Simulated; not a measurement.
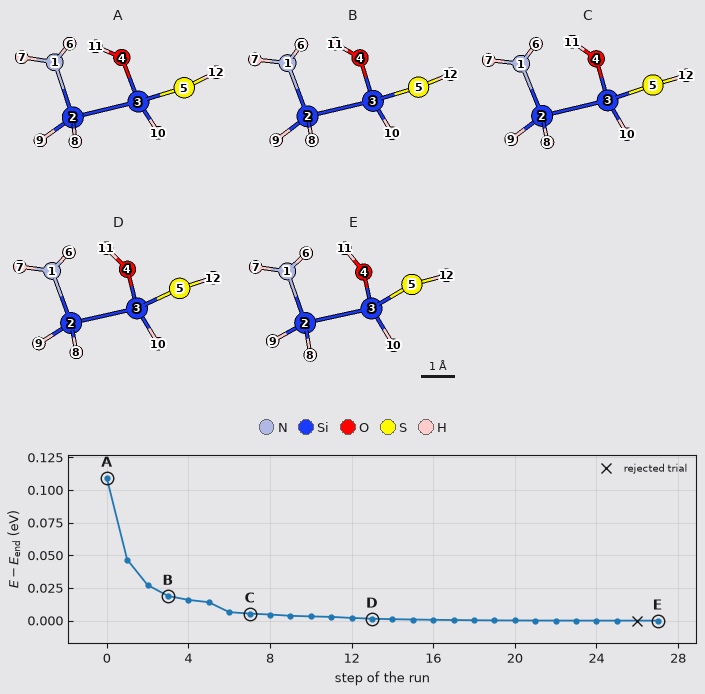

Frames of a relaxation of Si2NH7SO, marked on the history of the run. Style: ball-and-stick. Shown at a tilt.

The start comes from PBE-D4/def2-SVP.

The calculation used an electronic-structure code, RKS PBE0-D4/def2-TZVP.

Input
```yaml
crystal:
  periodic: [false, false, false]
  atoms:
    - {symbol: N, position_ang: [-1.591098, -0.605191, 0.549413]}
    - {symbol: Si, position_ang: [0.052823, -0.599360, 1.242662]}
    - {symbol: Si, position_ang: [1.111667, 0.219587, -0.692488]}
    - {symbol: O, position_ang: [0.085314, -0.454257, -1.844485]}
    - {symbol: S, position_ang: [0.973973, 2.379809, -0.501206]}
    - {symbol: H, position_ang: [-2.039865, 0.316551, 0.486587]}
    - {symbol: H, position_ang: [-2.263134, -1.268406, 0.950231]}
    - {symbol: H, position_ang: [0.220657, 0.180910, 2.525169]}
    - {symbol: H, position_ang: [0.380908, -2.042358, 1.515672]}
    - {symbol: H, position_ang: [2.512273, -0.175414, -1.052359]}
    - {symbol: H, position_ang: [-0.764599, -0.657609, -1.375275]}
    - {symbol: H, position_ang: [1.397983, 2.650738, -1.770022]}
basis:
  gaussian: {orbitals: def2-TZVP}
hamiltonian: {xc: pbe0, dispersion: d4}
relax: {f_tol: 0.005, max_steps: 150}
```

Command:
```bash
dft run in.yaml --threads 4 --pin off --events-out ev --progress --plain --max-ram 10444MiB
```

What happens along the run?

After 26 accepted moves (27 points after the start) the energy has fallen by 0.109 eV. The largest force component goes from 1 to 0.0015 eV/Å. The line search rejected the trial step at point 26 of the run, counted from 0. The atom that moves furthest after the best rigid fit is H11 (0.73 Å). Largest moves by element: H 0.73 Å, O 0.46 Å, S 0.39 Å, N 0.33 Å, Si 0.10 Å. Near-neighbour distances that change, for instance: N1–Si2 1.784 → 1.732 Å, Si3–O4 1.684 → 1.650 Å, O4–H11 0.992 → 0.961 Å, Si3–S5 2.173 → 2.148 Å. Among the angles between lasting bonds that change: Si2–Si3–O4 98.6° → 109.5°, Si3–O4–H11 106.3° → 115.1°, N1–Si2–Si3 95.5° → 102.9°. Among other motions, groups turn about Si2–Si3 by about 20°. From step 0 to 3: H11 moves most (0.19 Å), energy −0.090 eV. From step 3 to 7: H11 moves most (0.17 Å), energy −0.014 eV. From step 7 to 13: H11 moves most (0.21 Å), energy −0.004 eV. From step 13 to 27: H11 moves most (0.18 Å), energy −0.001 eV.

The PBE0-D4/def2-TZVP relaxation behind this (12 atoms in its input) took 1.8 min of wall time on 4 threads of Arm Neoverse V2. The host was shared, and the program was a development build.
